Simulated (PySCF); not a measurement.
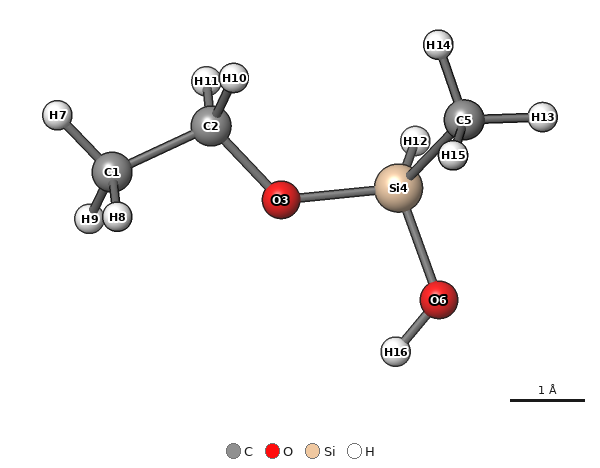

*The structure (ball-and-stick view, seen at a tilt; atoms are numbered from 1 in the order of the input).*

# Run report: C$_{3}$H$_{10}$O$_{2}$Si, NMR shielding calculation

The run: NMR shielding calculation of C$_{3}$H$_{10}$O$_{2}$Si, SMILES CCO[Si@@H](C)O. Method and program: GIAO PBE0/pcSseg-1 NMR shielding, non-relativistic, gas phase (PySCF 2.14.0).

The geometry comes from this level: GFN2-xTB. Figures and captions count atoms from 1; the log counts them from 0 in places.

## The program's output
```
coarse grid: 13256 points
cycle   1  E = -559.6720547803  dE =  5.934e-01  |g| = 9.618e-01  |ddm| = 3.382e+00
cycle   2  E = -559.4939315361  dE =  1.781e-01  |g| = 1.379e+00  |ddm| = 1.796e+00
cycle   3  E = -559.8396537319  dE = -3.457e-01  |g| = 1.065e-01  |ddm| = 1.211e+00
cycle   4  E = -559.8416549472  dE = -2.001e-03  |g| = 4.336e-02  |ddm| = 9.989e-02
cycle   5  E = -559.8420717921  dE = -4.168e-04  |g| = 9.870e-03  |ddm| = 3.680e-02
cycle   6  E = -559.8420858797  dE = -1.409e-05  |g| = 4.160e-03  |ddm| = 8.877e-03
cycle   7  E = -559.8420890405  dE = -3.161e-06  |g| = 4.047e-04  |ddm| = 3.177e-03
final grid: 121688 points
cycle   8  E = -559.8974325758  dE = -2.461e-05  |g| = 1.087e-02  |ddm| = 1.893e-02
cycle   9  E = -559.8974128793  dE =  1.970e-05  |g| = 1.500e-02  |ddm| = 1.601e-02
cycle  10  E = -559.8974558642  dE = -4.298e-05  |g| = 1.183e-03  |ddm| = 9.713e-03
cycle  11  E = -559.8974561505  dE = -2.863e-07  |g| = 1.614e-04  |ddm| = 1.073e-03
cycle  12  E = -559.8974561547  dE = -4.183e-09  |g| = 8.319e-05  |ddm| = 1.725e-04
cycle  13  E = -559.8974561558  dE = -1.107e-09  |g| = 2.274e-05  |ddm| = 6.743e-05
cycle  14  E = -559.8974561559  dE = -9.015e-11  |g| = 3.652e-06  |ddm| = 1.852e-05
```

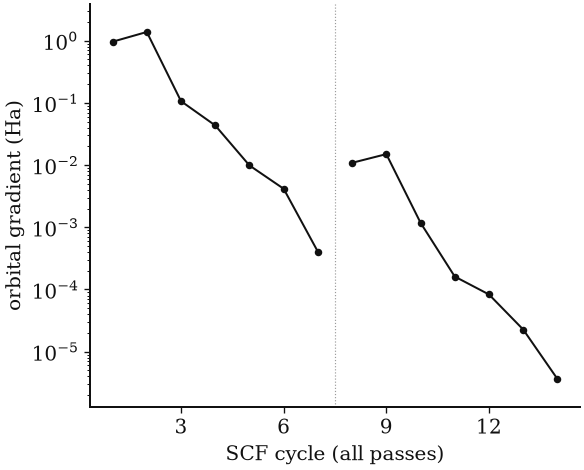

*Convergence of the self-consistent field: orbital gradient against the SCF cycle. The dotted line marks the change from a coarse to the final integration grid.*

The first 7 cycles use a coarse grid, the final grid takes over at cycle 8, and the field converges after 14 cycles in all.

```
converged SCF energy = -559.8974561559

GIAO shielding tensors (ppm)
atom      isotropic    diamagn.    paramagn.     s11        s22        s33       span
  0 C      166.350     247.002     -80.653    148.973    164.173    185.903     36.931
  1 C      126.875     244.492    -117.617    100.066    113.255    167.303     67.237
  2 O      277.230     401.838    -124.608    247.765    260.992    322.933     75.169
  3 Si     366.631     880.959    -514.328    324.778    386.741    388.374     63.596
  4 C      187.747     256.804     -69.057    178.656    185.693    198.892     20.235
  5 O      295.250     388.418     -93.169    254.280    308.236    323.232     68.952
  6 H       30.761      28.056       2.706     26.884     27.780     37.620     10.736
  7 H       30.256      30.133       0.123     26.561     28.799     35.406      8.845
  8 H       30.248      29.304       0.943     26.598     28.455     35.690      9.092
  9 H       27.897      32.582      -4.685     22.045     29.440     32.207     10.163
 10 H       27.767      30.936      -3.169     22.687     27.834     32.779     10.092
 11 H       26.548      30.459      -3.912     23.537     23.948     32.158      8.621
 12 H       31.488      29.002       2.487     27.437     28.569     38.459     11.021
 13 H       31.697      32.910      -1.213     27.283     30.036     37.773     10.490
 14 H       31.625      32.427      -0.801     27.657     28.937     38.282     10.625
 15 H       30.061      32.713      -2.652     21.514     25.655     43.015     21.500
```

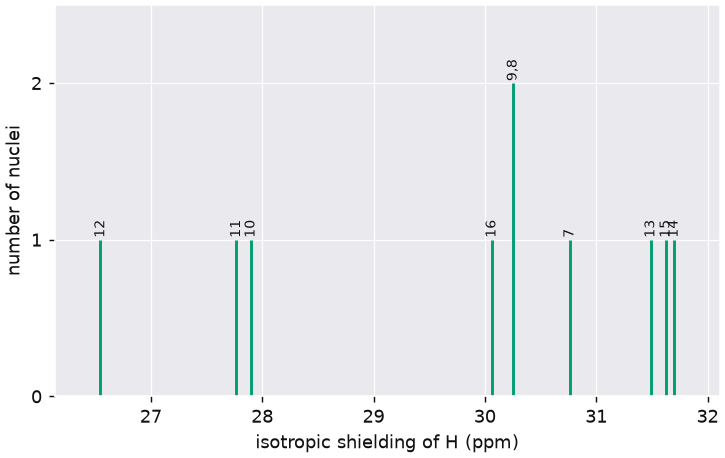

*Isotropic shieldings of the hydrogen nuclei in this fixed geometry, labelled by atom number; shielding grows to the right, so chemical shift grows to the left.*

The least shielded is H12 (26.5 ppm), the most shielded H14 (31.7 ppm).

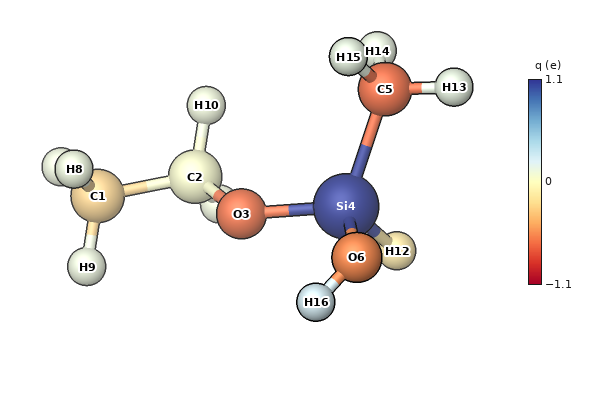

*Mulliken charges, as the colour of each atom (ball-and-stick view, seen at a tilt; atoms are numbered from 1 in the order of the input).*

By element: C −0.66 to +0.03, O −0.65 to −0.55, Si +1.06 and H −0.16 to +0.25 e.

This output came from the following input.

## Input
```
{"job": {"kind": "nmr", "xc": "PBE0", "basis": "pcSseg-1"}, "charge": 0, "multiplicity": 1}
C      2.612710    -0.106262     0.056195
C      1.215565    -0.467674    -0.425460
O      0.330133     0.569007    -0.112519
Si    -1.282929     0.621326    -0.336137
C     -2.212830    -0.765669     0.560818
O     -1.727527     2.031954     0.328840
H      3.305564    -0.910561    -0.175306
H      2.602483     0.058563     1.130380
H      2.948794     0.805716    -0.430394
H      0.879758    -1.396094     0.051879
H      1.218819    -0.628507    -1.510713
H     -1.581692     0.614485    -1.772667
H     -3.285217    -0.664713     0.435302
H     -1.929977    -1.744091     0.181622
H     -2.007446    -0.751481     1.628140
H     -1.093806     2.742945     0.378609
```

The first line tells a small driver script what to run in PySCF; the rest is the geometry in Å.

Command:
```bash
OMP_NUM_THREADS=1 python <driver script> task.json out
```

## Summary

| quantity | value |
| --- | --- |
| outcome | converged |
| total energy | −559.897456 hartree |
| HOMO | −7.85 eV |
| LUMO | 1.40 eV |
| dipole moment | 1.68 D |
| isotropic shielding, C | 126.9 to 187.7 ppm |
| isotropic shielding, O | 277.2 to 295.2 ppm |
| isotropic shielding, Si | 366.6 ppm |
| isotropic shielding, H | 26.5 to 31.7 ppm |
| hardware | 1 CPU thread, shared host |
| wall time | 52 s |
| peak memory | 0.74 GiB |
